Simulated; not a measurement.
# Co(0001) / 5 layers hBN / Co(0001) under bias, part 3 of 4

How does Co(0001) / 5 layers hBN / Co(0001) conduct as the bias rises, and where does the voltage fall?

unnamed code; plane-wave DFT, PBE+D3(BJ), PAW files, collinear spin; relaxation of a short slab with its lowest layers held; PAW set soft_1 (the session's first sound run).

So far. Step 2 (Relaxing the junction's middle): The largest force component on a free atom ends at 0.028 eV/Å, under the tolerance of 0.03, after 10 steps.

**3. Under bias (continued)**

Level of this step: plane-wave DFT, PBE, PAW files, collinear spin; density and current solved under bias between two reservoirs (Landauer), middle relaxed in a short slab, bulk layers laid on; PAW set soft_1.

Open channels of the leads at 0 V, zone mean against energy, zero at the Fermi level:

| energy (eV) | channels left up | channels_left down | channels right up | channels_right down |
| --- | --- | --- | --- | --- |
| -0.288 | 0.533 | 1.23 | 0.533 | 1.23 |
| -0.252 | 0.531 | 1.26 | 0.531 | 1.26 |
| -0.216 | 0.531 | 1.29 | 0.531 | 1.29 |
| -0.180 | 0.594 | 1.26 | 0.594 | 1.26 |
| -0.144 | 0.562 | 1.27 | 0.562 | 1.29 |
| -0.108 | 0.583 | 1.28 | 0.583 | 1.28 |
| -0.072 | 0.583 | 1.24 | 0.583 | 1.24 |
| -0.036 | 0.583 | 1.30 | 0.583 | 1.30 |
| 0.000 | 0.583 | 1.28 | 0.583 | 1.28 |
| 0.036 | 0.583 | 1.32 | 0.583 | 1.32 |
| 0.072 | 0.573 | 1.28 | 0.573 | 1.28 |
| 0.108 | 0.573 | 1.31 | 0.573 | 1.31 |
| 0.144 | 0.562 | 1.31 | 0.562 | 1.31 |
| 0.180 | 0.542 | 1.26 | 0.542 | 1.26 |
| 0.216 | 0.562 | 1.22 | 0.562 | 1.22 |
| 0.252 | 0.604 | 1.24 | 0.604 | 1.24 |
| 0.288 | 0.604 | 1.20 | 0.604 | 1.20 |

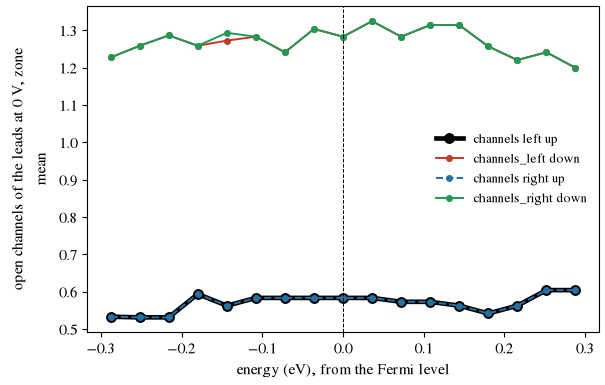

Open channels of the leads at 0 V, zone mean against energy.

The Hartree potential energy less that at 0 V, planar mean by z:

| z (Å) | 0.25 V (eV) | 0.5 V (eV) | 1 V (eV) |
| --- | --- | --- | --- |
| 0 | -0.00305 | -0.0059 | -0.0152 |
| 5 | 0.112 | 0.223 | 0.448 |
| 10 | 0.122 | 0.243 | 0.487 |
| 15 | 0.122 | 0.243 | 0.487 |
| 20 | 0.122 | 0.243 | 0.487 |
| 25 | 0.122 | 0.243 | 0.487 |
| 30 | 0.121 | 0.243 | 0.486 |
| 35 | 0.0865 | 0.173 | 0.347 |
| 40 | -0.00370 | -0.00731 | -0.0137 |
| 45 | -0.0976 | -0.195 | -0.389 |
| 50 | -0.128 | -0.256 | -0.512 |
| 55 | -0.128 | -0.257 | -0.513 |
| 60 | -0.128 | -0.255 | -0.510 |
| 65 | -0.128 | -0.257 | -0.513 |
| 70 | -0.128 | -0.256 | -0.510 |
| 75 | -0.0701 | -0.140 | -0.288 |

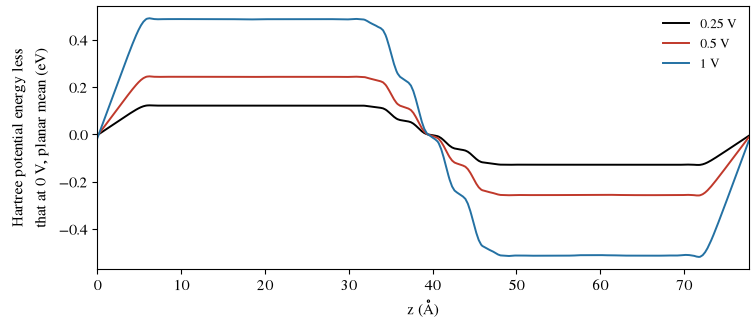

Hartree potential energy less that at 0 V, planar mean, plotted against z.

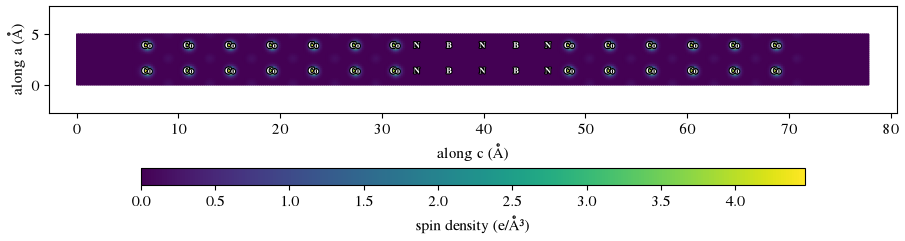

Spin density in the ca plane at fractional y = 1.000, with atoms of Co and N and B within 0.2 Å of it. The map starts off the cell's origin, so that atoms lie inside it.

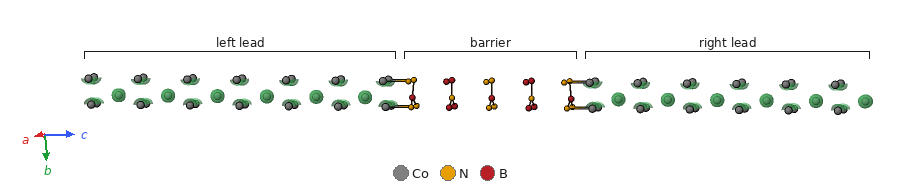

Surface of spin density = 0.49 e/Å³, which holds about 70 % of the integral of its size. Bonds to atoms that aren't drawn are left out.

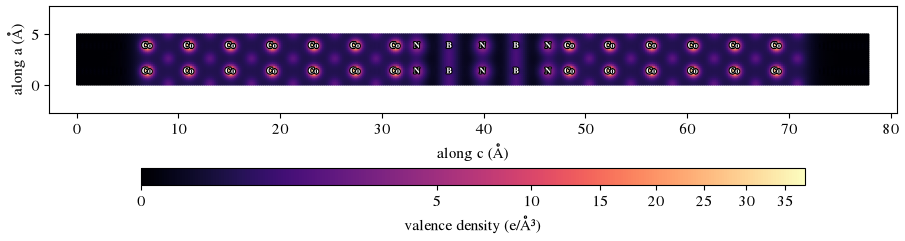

Valence density in the ca plane at fractional y = 1.000, with atoms of Co and N and B within 0.2 Å of it. It is the smooth field of the valence electrons, not physical close to the nuclei. The map starts off the cell's origin, so that atoms lie inside it. The colour scale is stretched toward low values.

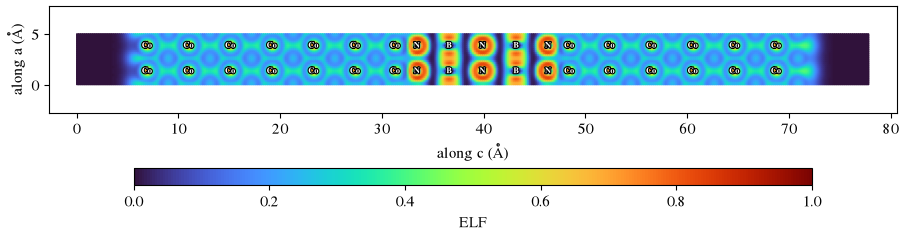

ELF in the ca plane at fractional y = 1.000, with atoms of Co and N and B within 0.2 Å of it. It is the smooth field of the valence electrons, not physical close to the nuclei. The map starts off the cell's origin, so that atoms lie inside it.

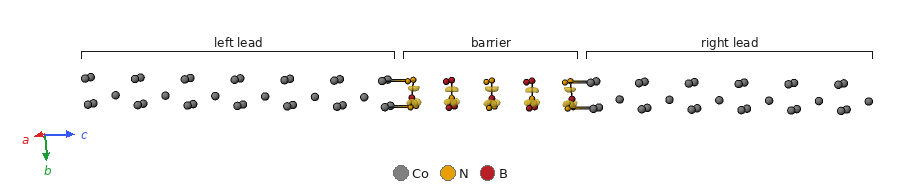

Surface of ELF = 0.85. Bonds to atoms that aren't drawn are left out.

The biased cycles converged, and the potential of a lead differs from one period to the next by at most 21 meV, within some hundredths of an eV as wanted.

By hand: at 1 V the transmission averages 6.7e-7 per spin between −V/2 and V/2, so I ≈ G0 T V = 7.748×10⁻⁵ S × 6.7e-7 × 1 V = 5.2e-11 A, against 5.2e-11 A from the program's sum.

**4. Differences of the sweep**

This step: plane-wave DFT, PBE, PAW files, collinear spin; density and current solved under bias between two reservoirs (Landauer), differences of the sweep; PAW set soft_1.

The dI/dV by differences by bias:

| bias (V) | dI/dV by differences (G0 a cell) |
| --- | --- |
| 0.125 | 7.2e-7 |
| 0.375 | 6.8e-7 |
| 0.750 | 6.5e-7 |

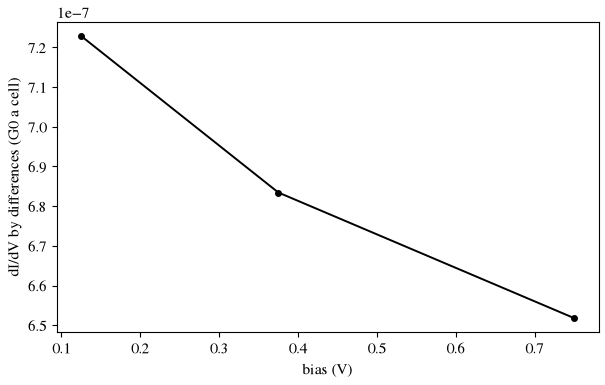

dI/dV by differences, plotted against bias.

**5. The sweep with antiparallel moments**

The upper electrode's moments are turned round and all else is kept, so that majority electrons of one side must enter minority states of the other.

This step: plane-wave DFT, PBE, PAW files, collinear spin; density and current solved under bias between two reservoirs (Landauer), middle relaxed in a short slab, bulk layers laid on; PAW set soft_1.

The input, input.yaml:

```yaml
crystal:
  lattice:
    - [2.5054, 0.0, 0.0]
    - [-1.2527, 2.1697400466, 0.0]
    - [0.0, 0.0, 77.8584060314]
  atoms:
    - { symbol: Co, position: [0.0, 0.0, 0.0899067982], spin: 2.0 }
    - { symbol: Co, position: [0.3333333333, 0.6666666667, 0.1161679318], spin: 2.0 }
    - { symbol: Co, position: [0.0, 0.0, 0.1424290653], spin: 2.0 }
    - { symbol: Co, position: [0.3333333333, 0.6666666667, 0.1686901989], spin: 2.0 }
    - { symbol: Co, position: [0.0, 0.0, 0.1949513325], spin: 2.0 }
    - { symbol: Co, position: [0.3333333333, 0.6666666667, 0.221212466], spin: 2.0 }
    - { symbol: Co, position: [0.0, 0.0, 0.2474735996], spin: 2.0 }
    - { symbol: Co, position: [0.3333333333, 0.6666666667, 0.2737347332], spin: 2.0 }
    - { symbol: Co, position: [0.0, 0.0, 0.2999958667], spin: 2.0 }
    - { symbol: Co, position: [0.3333333333, 0.6666666667, 0.3262570003], spin: 2.0 }
    - { symbol: Co, position: [0.0, 0.0, 0.3525181339], spin: 2.0 }
    - { symbol: Co, position: [0.3333333333, 0.6666666667, 0.3782050242], spin: 2.0 }
    - { symbol: Co, position: [0.0, 0.0, 0.4029314534], spin: 2.0 }
    - { symbol: "N", position: [0.0, 0.0, 0.4300408598] }
    - { symbol: B, position: [0.3333333333, 0.6666666667, 0.428457711] }
    - { symbol: "N", position: [0.3333333333, 0.6666666667, 0.4705098992] }
    - { symbol: B, position: [0.0, 0.0, 0.4705011745] }
    - { symbol: "N", position: [0.0, 0.0, 0.5128341586] }
    - { symbol: B, position: [0.3333333333, 0.6666666667, 0.5128334497] }
    - { symbol: "N", position: [0.3333333333, 0.6666666667, 0.5550906995] }
    - { symbol: B, position: [0.0, 0.0, 0.5551002518] }
    - { symbol: "N", position: [0.0, 0.0, 0.5956508705] }
    - { symbol: B, position: [0.3333333333, 0.6666666667, 0.5972369582] }
    - { symbol: Co, position: [0.0, 0.0, 0.6227746194], spin: -2.0 }
    - { symbol: Co, position: [0.3333333333, 0.6666666667, 0.6474818661], spin: -2.0 }
    - { symbol: Co, position: [0.0, 0.0, 0.6737429997], spin: -2.0 }
    - { symbol: Co, position: [0.3333333333, 0.6666666667, 0.7000041333], spin: -2.0 }
    - { symbol: Co, position: [0.0, 0.0, 0.7262652668], spin: -2.0 }
    - { symbol: Co, position: [0.3333333333, 0.6666666667, 0.7525264004], spin: -2.0 }
    - { symbol: Co, position: [0.0, 0.0, 0.778787534], spin: -2.0 }
    - { symbol: Co, position: [0.3333333333, 0.6666666667, 0.8050486675], spin: -2.0 }
    - { symbol: Co, position: [0.0, 0.0, 0.8313098011], spin: -2.0 }
    - { symbol: Co, position: [0.3333333333, 0.6666666667, 0.8575709347], spin: -2.0 }
    - { symbol: Co, position: [0.0, 0.0, 0.8838320682], spin: -2.0 }
    - { symbol: Co, position: [0.3333333333, 0.6666666667, 0.9100932018], spin: -2.0 }
magnetization:
  spin_polarized: true
kpoints:
  mp_grid: { grid: [9, 9, 1] }
hamiltonian:
  xc: pbe
  pseudopotentials: { kind: paw, paw: { folder: soft_1 } }
scf:
  occupations: { method: fermi_dirac, width: 0.1 }
  max_iter: 80
output:
  current_voltage:
    leads: [[4, 6], [29, 31]]
    bias: [0.25, 0.5, 1.0]
    kmesh: [24, 24]
    de: 0.036
    electrode_ends: [12, 23]
  write_potential: true
  write_density: true
  volumetric_format: npy
```

Run with:

```sh
dft run input.yaml --threads 4 --pin off --max-ram 15360MiB --backend cpu --events-out ev --progress --plain --runs-dir out
```

Numbers of over 12 decimals in the logs are rounded to 6 here.

The log of the run:

```text
[...]
Crystal: 35 atoms, lattice volume = 423.243 Å³
Basis set: ecut = 420 eV, 8235 PW (Γ)
Bands: 309, of which v1, the nominal top of the filled ones, is band 233 counted from 1 (232 counted from 0)
Symmetry: 6 space group operations
[...]
k-points: 12 of 81 (time reversal used)
[...]
Starting moments: Σ|m| = 50 μB on 25 of 35 sites
[...]
SCF iter   1: F=—  HF=-130861.621775 eV  |F-HF|=—  |Δ(HF+E_count)|=         —  Δρ=5.42e-2 (↑5.42e-2 ↓5.41e-2)  dr2=7.16e1  dr2_m=9.79e-1  M=1.642 μB ∫|m|=45.704 μB  β_m=0.30  ethr=3.10e-3  ⟨swp⟩=6.1  Hψ=29163  notcnv=0  defer=521
[...]
SCF iter  17: F=-130863.482516 eV  HF=-130863.482516 eV  |F-HF|=5.15e-9  |Δ(HF+E_count)|=   3.46e-9  Δρ=4.82e-7 (↑4.82e-7 ↓4.74e-7)  dr2=6.44e-9  dr2_m=1.74e-10  M=1.593 μB ∫|m|=43.944 μB  ethr=1.76e-11  ⟨swp⟩=10.8  Hψ=34964  notcnv=0
SCF 1 converged in 17 iterations: F = -130863.482516 eV  dr2 = 6.44e-9
[...]
bias +0 V, iteration  1: dr2 1.53e-1 eV, mean Fermi level 12.7997 eV
bias +0 V, iteration  2: dr2 6.56e-2 eV, mean Fermi level 12.8010 eV
bias +0 V, iteration  3: dr2 4.66e-3 eV, mean Fermi level 12.7990 eV
bias +0 V, iteration  4: dr2 2.63e-3 eV, mean Fermi level 12.8039 eV
bias +0 V, iteration  5: dr2 1.91e-3 eV, mean Fermi level 12.7993 eV
bias +0 V, iteration  6: dr2 2.10e-4 eV, mean Fermi level 12.8010 eV
bias +0 V, iteration  7: dr2 5.57e-5 eV, mean Fermi level 12.8006 eV
bias +0 V, iteration  8: dr2 2.10e-5 eV, mean Fermi level 12.8011 eV
bias +0 V, iteration  9: dr2 8.93e-6 eV, mean Fermi level 12.8013 eV
bias +0 V, iteration 10: dr2 3.83e-6 eV, mean Fermi level 12.8014 eV
bias +0 V, iteration 11: dr2 2.53e-6 eV, mean Fermi level 12.8014 eV
bias +0 V, iteration 12: dr2 8.54e-7 eV, mean Fermi level 12.8014 eV
bias +0 V, iteration 13: dr2 6.85e-8 eV, mean Fermi level 12.8014 eV
bias +0.25 V, iteration  1: dr2 4.25e2 eV, mean Fermi level 12.7951 eV
bias +0.25 V, iteration  2: dr2 1.49e2 eV, mean Fermi level 12.7991 eV
bias +0.25 V, iteration  3: dr2 4.02e-1 eV, mean Fermi level 12.7976 eV
bias +0.25 V, iteration  4: dr2 1.04e-1 eV, mean Fermi level 12.7967 eV
bias +0.25 V, iteration  5: dr2 6.98e-2 eV, mean Fermi level 12.8013 eV
bias +0.25 V, iteration  6: dr2 5.03e-2 eV, mean Fermi level 12.7988 eV
bias +0.25 V, iteration  7: dr2 9.67e-3 eV, mean Fermi level 12.7989 eV
bias +0.25 V, iteration  8: dr2 5.98e-3 eV, mean Fermi level 12.7984 eV
bias +0.25 V, iteration  9: dr2 4.61e-3 eV, mean Fermi level 12.7984 eV
bias +0.25 V, iteration 10: dr2 2.66e-3 eV, mean Fermi level 12.7978 eV
bias +0.25 V, iteration 11: dr2 1.19e-4 eV, mean Fermi level 12.7981 eV
bias +0.25 V, iteration 12: dr2 1.06e-5 eV, mean Fermi level 12.7979 eV
bias +0.25 V, iteration 13: dr2 1.41e-5 eV, mean Fermi level 12.7981 eV
bias +0.25 V, iteration 14: dr2 3.51e-6 eV, mean Fermi level 12.7980 eV
bias +0.25 V, iteration 15: dr2 9.38e-7 eV, mean Fermi level 12.7981 eV
bias +0.25 V, iteration 16: dr2 5.32e-7 eV, mean Fermi level 12.7981 eV
bias +0.25 V, iteration 17: dr2 2.63e-7 eV, mean Fermi level 12.7981 eV
bias +0.25 V, iteration 18: dr2 4.22e-8 eV, mean Fermi level 12.7981 eV
bias +0.5 V, iteration  1: dr2 5.29e-6 eV, mean Fermi level 12.7947 eV
bias +0.5 V, iteration  2: dr2 8.67e-7 eV, mean Fermi level 12.7947 eV
bias +0.5 V, iteration  3: dr2 3.52e-6 eV, mean Fermi level 12.7947 eV
bias +0.5 V, iteration  4: dr2 1.96e-6 eV, mean Fermi level 12.7947 eV
bias +0.5 V, iteration  5: dr2 1.42e-7 eV, mean Fermi level 12.7946 eV
bias +0.5 V, iteration  6: dr2 2.63e-8 eV, mean Fermi level 12.7946 eV
bias +1 V, iteration  1: dr2 4.09e-5 eV, mean Fermi level 12.7879 eV
bias +1 V, iteration  2: dr2 9.09e-5 eV, mean Fermi level 12.7881 eV
bias +1 V, iteration  3: dr2 6.36e-5 eV, mean Fermi level 12.7882 eV
bias +1 V, iteration  4: dr2 1.44e-4 eV, mean Fermi level 12.7883 eV
bias +1 V, iteration  5: dr2 3.89e-5 eV, mean Fermi level 12.7884 eV
bias +1 V, iteration  6: dr2 1.25e-5 eV, mean Fermi level 12.7883 eV
bias +1 V, iteration  7: dr2 7.71e-7 eV, mean Fermi level 12.7883 eV
bias +1 V, iteration  8: dr2 3.37e-7 eV, mean Fermi level 12.7883 eV
bias +1 V, iteration  9: dr2 1.73e-7 eV, mean Fermi level 12.7883 eV
bias +1 V, iteration 10: dr2 7.46e-8 eV, mean Fermi level 12.7883 eV
transmission: 636 of 6344 steps passed
transmission: 1276 of 6344 steps passed
[...]
transmission: 6344 of 6344 steps passed
[...]
SCF converged after 17 iterations
Magnetization: 1.5934 μB (233.2967 up, 231.7033 down)
Absolute magnetization: 43.9933 μB (∫|ρ↑−ρ↓|, with the PAW one-centre terms)
[...]
Per-site moments (μB) at R_I (Å): [(1.770662, 1.033141), (1.689210, 1.033141), (1.650474, 1.033141), (1.659122, 1.033141), (1.655069, 1.033141), (1.653151, 1.033141), (1.656566, 1.033141), (1.660628, 1.033141), (1.654626, 1.033141), (1.663885, 1.033141), (1.643616, 1.018140), (1.632316, 0.993310), (1.563883, 0.870662), (0.0070462, 0.598841), (-0.00952799, 0.598841), (0.000448502, 0.596679), (-4.2050327974125274e-5, 0 [...]
Free energy (F): -130863.482516 eV
[...]
Internal energy: -130862.665537 eV  (E = F + TS)
E sigma→0 (E₀):  -130863.074026 eV
Entropy (-TS):   -0.816979 eV (-23.342 meV/atom)
Fermi energy:    12.797079 eV
[...]
--- Band table (eV; the first three rows and the last of 24) ---
  k-point 0 ↑: bands = [... 229 lower, 11.9049, 11.9232, 11.9232, 11.9470, 11.9470, 11.9915, 11.9915, 12.0741, ... 72 higher]
  k-point 1 ↑: bands = [... 229 lower, 11.9958, 12.0075, 12.0385, 12.0586, 12.0774, 12.0835, 12.1149, 12.1690, ... 72 higher]
  k-point 2 ↑: bands = [... 229 lower, 12.2187, 12.2262, 12.2335, 12.2843, 12.3567, 12.4407, 12.5283, 12.5970, ... 72 higher]
  k-point 11 ↓: bands = [... 229 lower, 13.4280, 13.5329, 13.6253, 13.6501, 13.6605, 13.6767, 13.7032, 13.7166, ... 72 higher]
--- Current–voltage curve ---
[...]
electrodes : end at 31.37 and 48.49 Å
  density    : 338 bands, filled at a thermal energy of 1.000e-1 eV; current at 300 K
[...]
+1    4.8693e-11          4.7867e-11           4.8833e-11      4.4660e-10     +0.998           4.15e-3           21.2   10
  At 0 V the conductance is 3.1694e-11 S, 5.8304e8 S/m².
```

Wall time 27 min (4 threads of Intel Xeon Platinum 8488C (Sapphire Rapids), shared host); peak memory 5 GiB; 1.7 h of CPU time.

This step gave:

```
magnetization                             : 1.593 μB
conductance at 0 V                        : 5.83e8 S/m²
conductance at 0 V per cell               : 4.09e-7 G₀
current at 0.25 V                         : 8.34e-12 A
current at 0.5 V                          : 1.74e-11 A
current at 1 V                            : 4.87e-11 A
I/V at the lowest positive bias, per cell : 4.30e-7 G₀
```

Cell area 5.436 Å². The current through one cell by bias:

| bias (V) | I (pA) | current ampere up (pA) | current_ampere down (pA) |
| --- | --- | --- | --- |
| 0.000 | 0 | 0 | 0 |
| 0.250 | 8.34 | 4.75 | 3.59 |
| 0.500 | 17.4 | 11.9 | 5.44 |
| 1.000 | 48.7 | 36.6 | 12.1 |

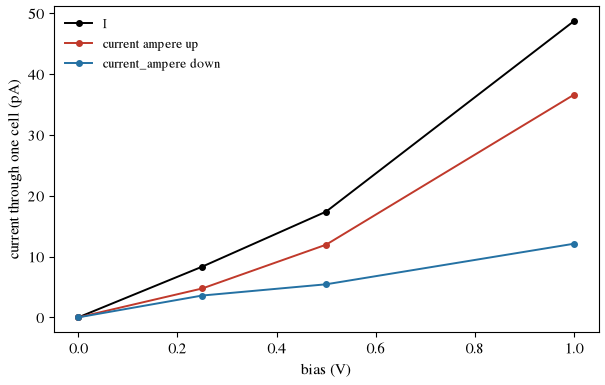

Current through one cell, plotted against bias.

Curves for up to five of the biases; the window between the two Fermi levels is ±V/2. Table of transmission per spin, zone mean, spin up by energy, zero at the mean Fermi level; read off at these points:

| energy (eV) | 0 V | 0.25 V | 0.5 V | 1 V |
| --- | --- | --- | --- | --- |
| -0.60 | - | - | - | 1.6e-7 |
| -0.40 | - | - | 4.5e-7 | 3.7e-7 |
| -0.20 | 4.4e-7 | 4.4e-7 | 4.1e-7 | 5.7e-7 |
| -0.07 | 4.8e-7 | 4.3e-7 | 4.9e-7 | 7.3e-7 |
| 0.00 | 4.2e-7 | 4.8e-7 | 5.6e-7 | 8.9e-7 |
| 0.20 | 5.5e-7 | 7.2e-7 | 8.7e-7 | 9.1e-7 |
| 0.40 | - | - | 1.2e-6 | 1.7e-6 |
| 0.43 | - | - | 1.3e-6 | 1.9e-6 |
| 0.60 | - | - | - | 2.4e-6 |

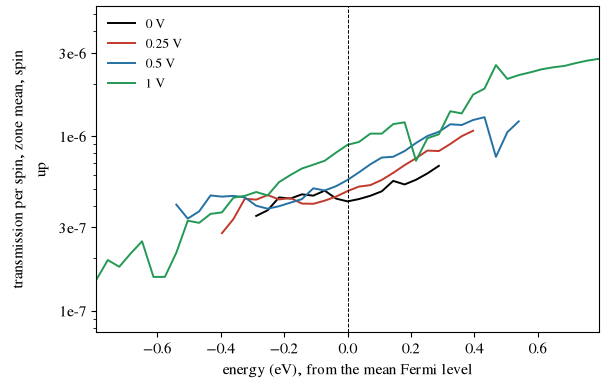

Transmission per spin, zone mean, spin up against energy.

Curves for up to five of the biases; the window between the two Fermi levels is ±V/2. Transmission per spin, zone mean, spin down against energy, zero at the mean Fermi level; read off at these points:

| energy (eV) | 0 V | 0.25 V | 0.5 V | 1 V |
| --- | --- | --- | --- | --- |
| -0.60 | - | - | - | 3.8e-7 |
| -0.40 | - | - | 2.5e-7 | 4.0e-7 |
| -0.29 | - | 1.6e-7 | 1.2e-7 | 5.6e-7 |
| -0.20 | 4.1e-7 | 1.2e-7 | 1.2e-7 | 2.9e-7 |
| 0.00 | 3.6e-7 | 3.7e-7 | 3.5e-7 | 9.1e-8 |
| 0.20 | 5.5e-7 | 4.3e-7 | 3.9e-7 | 2.6e-7 |
| 0.40 | - | - | 5.6e-7 | 4.0e-7 |
| 0.60 | - | - | - | 5.3e-7 |

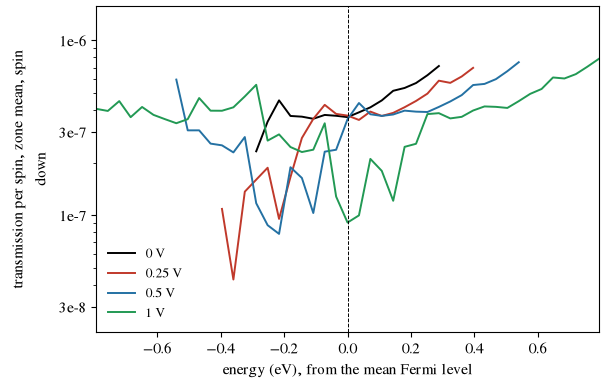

Transmission per spin, zone mean, spin down, plotted against energy.

[end of part 3 of 4]

[Logs are printed without paths, hosts, clocks, repeated set-up lines and the standing remarks that a program may print on its own settings, such as how far it seeks lower states.]

[Hosts, paths, dates, database ids (printed as entryN), source tags and the programs' standing remarks are cut or masked in the printed files.]
